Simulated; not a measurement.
# Into the barrier: FeCo/LiH/FeCo

The density of states of FeCo/LiH/FeCo, layer by layer along the current (PBE). Dotted lines bound the barrier, the dashed one is the Fermi level; the scale's end colour stands for higher values too. The parts are FeCo B2 (001), LiH rock salt (001) and FeCo B2 (001). The stack stands between vacuum, so its outermost layers are free surfaces.

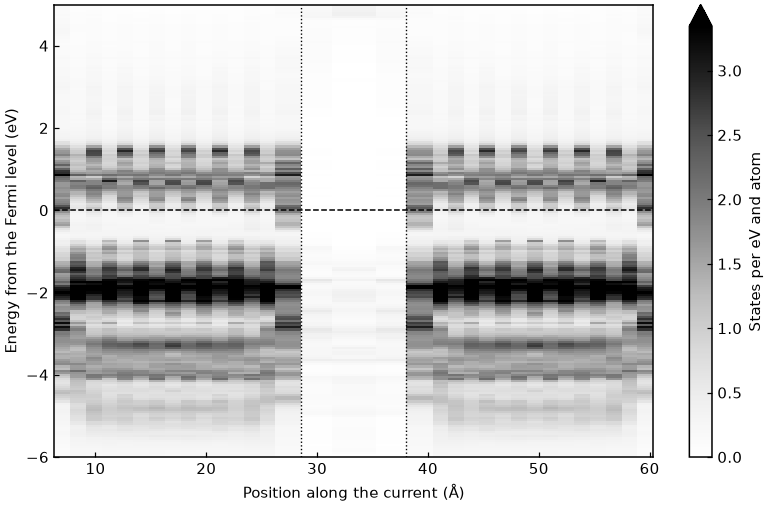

Within 0.15 eV of the Fermi level the layers inside both electrodes have about 0.40 (Co) and about 0.82 (Fe) states per eV and atom; the barrier's first layer has 0.024 (H/Li), its last one 0.024 (H/Li), and those between them about 0.0053. States of a metal reach a little way into an insulator beside it; here few of them are left in the middle.

Unless a measurement is named, the values are calculated.

Run time: 7.6 min on 4 threads of Intel Xeon 6975P-C (Granite Rapids), shared host (SCF, transmission and DOS, PBE, spin-polarised, Li2Fe8Co7H2, 38 atoms, k-mesh 10×10×1, cutoff 420 eV).
